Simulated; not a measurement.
Cu3P14Pd2Au: several calculations on one system

### Relaxation

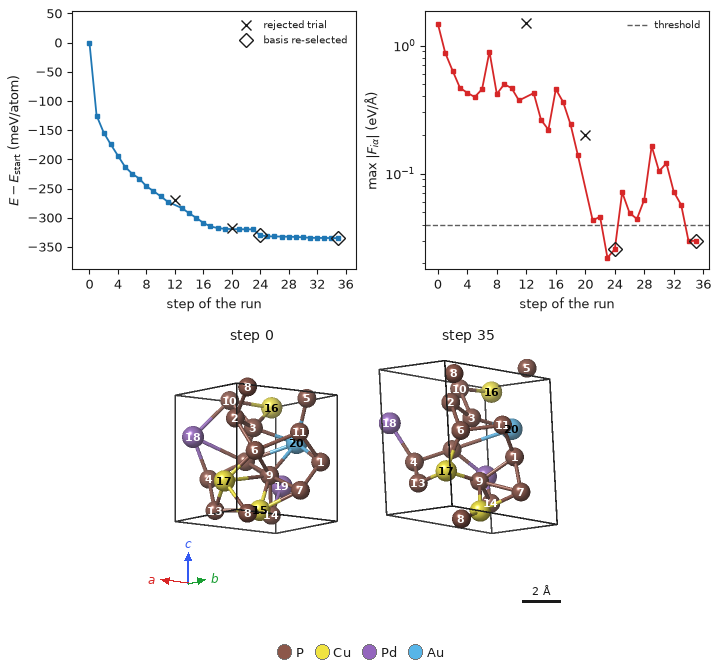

First and last geometry of a relaxation of an amorphous cell of composition Cu3P14Pd2Au (coarse preliminary run), with the history of the run. The picture is a ball-and-stick view of the cell of the calculation, reduced to other axes, seen from a free direction. Lengths and directions refer to the drawn axes.

Case: the quenched liquid.

Theory: DFT PBE, scalar-relativistic, plane waves, PAW. (plane-wave cutoff 420 eV; k-point mesh 2 × 2 × 2; occupations gaussian; smearing width 0.1 eV; mesh shifted by (0.5, 0.5, 0.5); no spin polarisation; cell and atoms relaxed; force threshold 0.04 eV/Å; at most 70 steps)

What do the curves and the structures tell?

It converged. The largest move relative to the cell is that of a P atom, 1.34 Å roughly along [−2 1 −1]. Largest moves by element: P 1.34 Å, Au 1.04 Å, Cu 0.92 Å, Pd 0.67 Å. The drawn cell changes as follows: a 6.225 → 6.641 Å (+6.7 %), b 6.474 → 7.227 Å (+11.6 %), c 6.721 → 7.754 Å (+15.4 %), α 90.0° → 93.8°, β 87.6° → 82.9°, γ 88.7° → 86.0°; the volume changes by +35.8 %. Near-neighbour distances that change, for instance: Au–P 2.664 → 4.750 Å, P–P 2.745 → 4.713 Å, P–P 2.237 → 4.170 Å, P–P 2.418 → 4.257 Å. Near contacts open: Au–P (2.58 → 3.75 Å), Au–P (2.66 → 4.75 Å), Au–P (2.68 → 3.84 Å), Cu–P (2.31 → 3.51 Å). Bond angles that change, for instance: P–P–Cu 59.7° → 102.9°, P–P–P 61.1° → 100.0°, P–P–Cu 67.6° → 105.8°. Over 31 accepted moves (35 points after the start) the energy falls by 335 meV per atom. The largest force component left free by the constraints goes from 1.5 to 0.03 eV/Å. The pressure goes from 20.71 to 0.04 GPa. The line search rejected the trial steps at points 12, 20 of the run, counted from 0. At 2 points the geometry stayed and the basis and grid were re-selected for the new cell (energy shift of 10.3 meV per atom at most each time).

```
step  E − E(0), meV/atom  largest force component, eV/Å  pressure, GPa  volume, Å³/atom                      note
   0                0.00                         1.4804          20.71           13.527                          
   1             -124.86                         0.8770           5.19           15.013                          
   2             -154.07                         0.6362           0.42           15.689                          
   3             -174.47                         0.4671          -0.63           15.960                          
   4             -193.71                         0.4273          -0.54           16.054                          
   5             -212.72                         0.3962          -0.14           16.099                          
   6             -224.59                         0.4563           0.47           16.165                          
   7             -232.87                         0.8959           0.58           16.301                          
   8             -246.14                         0.4184          -0.15           16.657                          
   9             -254.37                         0.4984          -0.10           16.786                          
  10             -263.23                         0.4654           0.53           16.648                          
  11             -272.56                         0.3723           0.55           16.591                          
  13             -283.58                         0.4250           0.26           16.693                          
  14             -292.23                         0.2624           0.25           16.817                          
  15             -300.16                         0.2201          -0.14           17.005                          
  17             -314.89                         0.3612          -0.28           17.496                          
  18             -317.66                         0.2417           0.17           17.542                          
  19             -319.09                         0.1385          -0.06           17.546                          
  21             -319.76                         0.0431           0.04           17.595                          
  22             -319.87                         0.0460          -0.01           17.620                          
  23             -319.96                         0.0220          -0.02           17.630                          
  24             -330.26                         0.0256           1.01           17.630  same geometry, new basis
  26             -332.11                         0.0493          -0.06           18.035                          
  27             -332.30                         0.0442           0.05           18.038                          
  28             -332.59                         0.0627           0.16           18.076                          
  30             -333.59                         0.1044           0.17           18.205                          
  31             -334.41                         0.1203           0.00           18.369                          
  32             -334.60                         0.0719          -0.11           18.374                          
  34             -334.79                         0.0297           0.04           18.366                          
  35             -335.07                         0.0299           0.04           18.366  same geometry, new basis
```

Limits of the set-up: the periodic images lie only 6.2 Å apart, so the values are limited by the cell's size.

### Dynamics

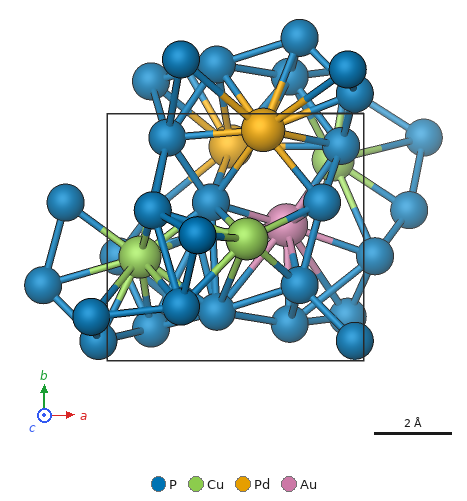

Starting frame of a dynamics run of an amorphous cell of composition Cu3P14Pd2Au (20 atoms in the cell). Style: ball-and-stick. Shown: the simulation cell, along the c axis. Bonds to atoms that aren't drawn are left out.

Computed with DFT PBE, scalar-relativistic, plane waves, PAW.

Input
```yaml
crystal:
  lattice:
    - [6.719352, -0.000285, 0.13478]
    - [-0.000285, 6.473989, -0.074591]
    - [0.13478, -0.074591, 6.222798]
  atoms:
    - { symbol: P, position: [0.2867798882, 0.2193180638, 0.0651125972] }
    - { symbol: P, position: [0.7495915352, 0.3061846712, 0.6719379097] }
    - { symbol: P, position: [0.9113112747, 0.869087004, 0.4933616767] }
    - { symbol: P, position: [0.2337481565, 0.9025299546, 0.7552860829] }
    - { symbol: P, position: [0.043642835, 0.4225492631, 0.2886909601] }
    - { symbol: P, position: [0.4265563771, 0.198337371, 0.5993911431] }
    - { symbol: P, position: [0.170003805, 0.1306924818, 0.4060482789] }
    - { symbol: P, position: [0.9371075097, 0.1781435902, 0.0866176008] }
    - { symbol: P, position: [0.3508761712, 0.5079287618, 0.2976457967] }
    - { symbol: P, position: [0.9647804615, 0.0804941772, 0.755086897] }
    - { symbol: P, position: [0.7108814343, 0.1494109766, 0.3497300274] }
    - { symbol: P, position: [0.4036926935, 0.6404985305, 0.6178170785] }
    - { symbol: P, position: [0.8369668723, 0.6404116269, 0.7377203012] }
    - { symbol: P, position: [0.1768036474, 0.6090305939, 0.039432034] }
    - { symbol: Cu, position: [0.1266366342, 0.419776829, 0.7117578414] }
    - { symbol: Cu, position: [0.8804054377, 0.8121197905, 0.1151869183] }
    - { symbol: Cu, position: [0.5442516024, 0.4932108896, 0.9448024512] }
    - { symbol: Pd, position: [0.6071448317, 0.9340317534, 0.7992341398] }
    - { symbol: Pd, position: [0.4810001751, 0.8669827141, 0.2245980686] }
    - { symbol: Au, position: [0.6973228696, 0.5486316912, 0.3875057929] }
  symmetry: { detect: false }
basis:
  ecutwfc: 320
  xc_grid: 1
kpoints:
  mp_grid: { grid: [1, 1, 1], shift: [0.25, 0.25, 0.25] }
hamiltonian:
  xc: pbe
scf:
  occupations: { method: fermi_dirac, width: 0.1318 }
  lower_state_search: "off"
  convergence: { dr2_threshold: 1.0e-05 }
output:
  forces: true
  stress: true
md:
  timestep: 3.0
  n_steps: 24
  ensemble: nvt_langevin
  friction: 0.03
  temperature: 1530.0
  initial_velocities: maxwell_boltzmann
  seed: 15279
```

Command:
```bash
dft run input.yaml --threads 2 --pin off --max-ram 5120MiB --backend cpu --events-out ev --progress --plain --runs-dir out
```

**Predict how the run goes.**

The mean temperature in the second half is 2331 K (standard deviation 165 K). That is above the set 1530 K, because the structure releases potential energy faster than the thermostat removes it. The potential energy still changes at the end, so equilibrium isn't shown. The potential energy in the second half lies on average 156 meV per atom below the first frame. The mean pressure there is 30.9 GPa. Root-mean-square distances from the starting positions over the second half, with the common drift of all atoms taken out: P 0.50 Å, Cu 0.40 Å, Pd 0.24 Å, Au 0.22 Å. The run lasts only 72 fs, too short to tell vibration from diffusion. Bond changes: one P–P bond breaks at about 30 fs; one P–P bond forms at about 69 fs.

Along the run (each row but the first and the last is the mean over the interval that it begins):

```
time (fs)  potential energy (meV/atom)  T (K)  p (GPa)
      0.0                          0.0   1454     26.6
      9.0                        -49.7   1798     25.6
     18.0                        -83.8   2158     26.6
     27.0                       -104.5   1758     28.1
     36.0                       -136.0   2217     30.1
     45.0                       -149.1   2286     31.3
     54.0                       -158.0   2509     31.5
     63.0                       -170.5   2386     30.8
     72.0                       -180.9   2107     30.1
```

The paths of the atoms:

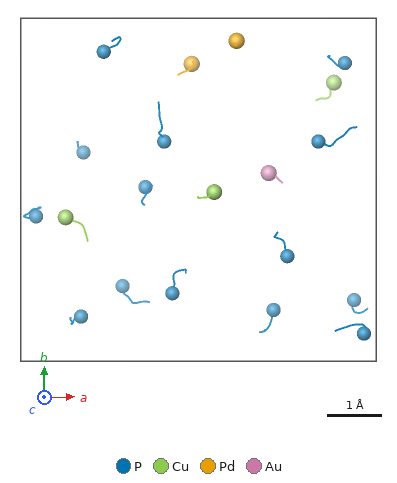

Limits of the set-up: the cutoff lies below the recommended one; the periodic images lie only 6.2 Å apart, so the values are limited by the cell's size.

Cost: 38 s on 2 threads of Arm Neoverse V1 (shared host), peak memory 0.44 GiB.

### Dynamics

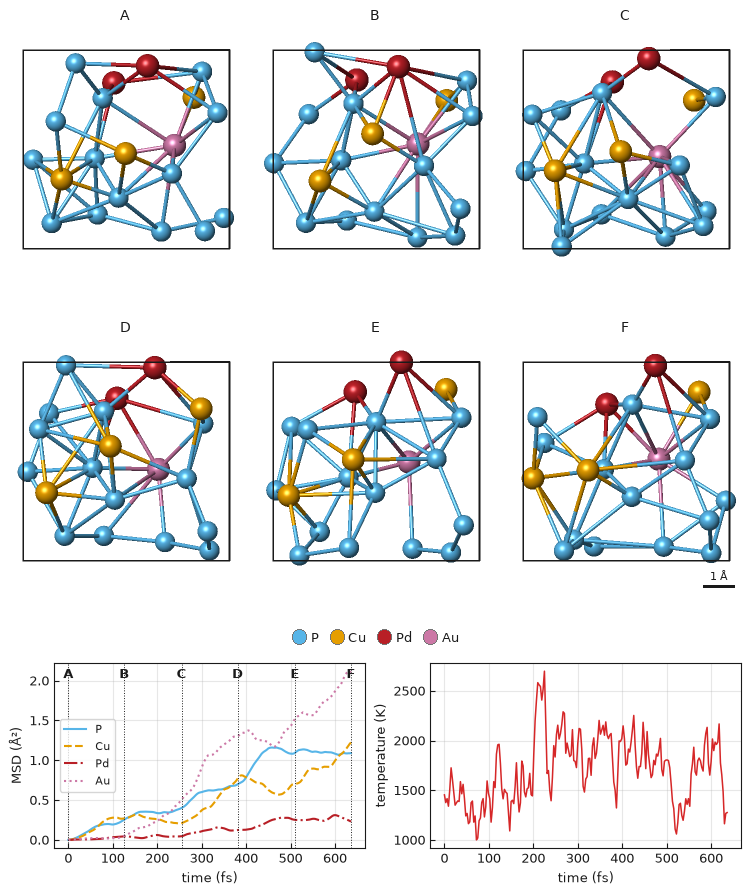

Molecular dynamics of an amorphous cell of composition Cu₃P₁₄Pd₂Au (20 atoms in the cell), 636 fs long. Frames (A at 0 fs, B at 126 fs, C at 255 fs, D at 381 fs, E at 510 fs, F at 636 fs) and the history of the run. Style: ball-and-stick. Shown: the simulation cell, along the c axis. Atoms that leave the cell re-enter on the other side. Bonds to atoms that aren't drawn are left out.

Level of theory: DFT PBE, scalar-relativistic, plane waves, PAW. Settings: plane-wave cutoff 420 eV; k-point mesh 1 × 1 × 1; Fermi-Dirac smearing 0.132 eV; volume 1.05 times that of the reference cell; set temperature 1530 K; time step 3 fs.

> What do the frames and curves show?

In the second half of the run the atoms are, in the root-mean-square, this far from where they began (common drift taken out): Au 1.21 Å, P 0.99 Å, Cu 0.87 Å, Pd 0.46 Å. Against the typical shortest distance between atoms in the first frame, about 2.1 Å these are large excursions, but over 636 fs one can't yet tell strong vibration from the start of diffusion. Bond changes: 14 P–P bonds form between 72 fs and 621 fs; 16 P–P bonds break between 123 fs and 636 fs; 2 P–P contacts open and close in turn. The mean temperature in the second half is 1767 K (standard deviation 276 K). The potential energy in the second half lies on average 48.7 meV per atom below the first frame. The mean pressure there is 30.4 GPa.

Limits of the set-up: the periodic images lie only 6.2 Å apart, so the values are limited by the cell's size.

The run took 7.3 min on 2 threads of Arm Neoverse V1, on a shared host, peak memory 0.55 GiB.
